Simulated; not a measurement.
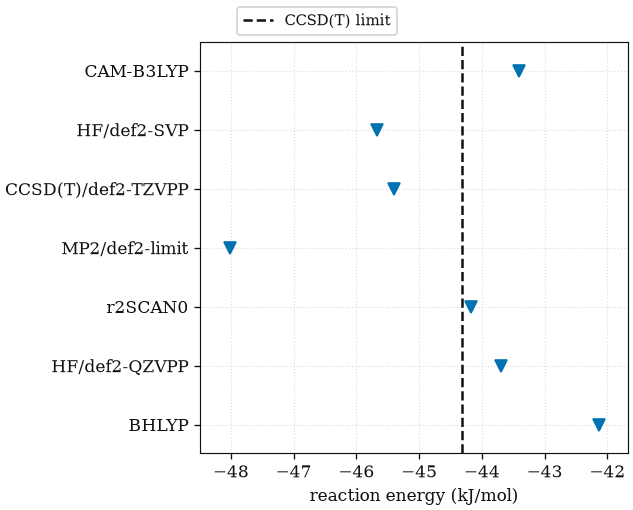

Electronic reaction energy of C₂H₆OZn (CO[CH2][ZnH]) + C₂H₇N (CNC) → C₂H₇NZn (C[N](C)[ZnH]) + C₂H₆O (COC) (SMILES in brackets) at several levels (functionals in def2-TZVPP unless a basis is named), isolated molecules at PBE0-D4 triple-zeta geometries, minima by their frequencies, no zero-point or thermal terms. The line is frozen-core CCSD(T) at the basis limit (MP2 extrapolated from triple and quadruple zeta, plus CCSD(T) less MP2 in a smaller set). Choice of cores on heavy atoms: Zn/Cu 3s3p. The distance of HF/def2-SVP and CCSD(T)/def2-TZVPP to the limit includes basis error.

> What do zero-point energy and temperature add?

Zero-point change −0.6 kJ/mol; at 298.15 K and 1 bar the CCSD(T) limit plus thermal terms gives an enthalpy of reaction of −44.5 and a free energy of −41.7 kJ/mol (harmonic PBE0-D4 modes, ideal gas).

> What range do the values span, the line included?

From −48.0 kJ/mol (MP2/def2-limit) to −42.1 kJ/mol (BHLYP).

Caveats: no scalar relativity up to krypton; one conformer of each flexible molecule.
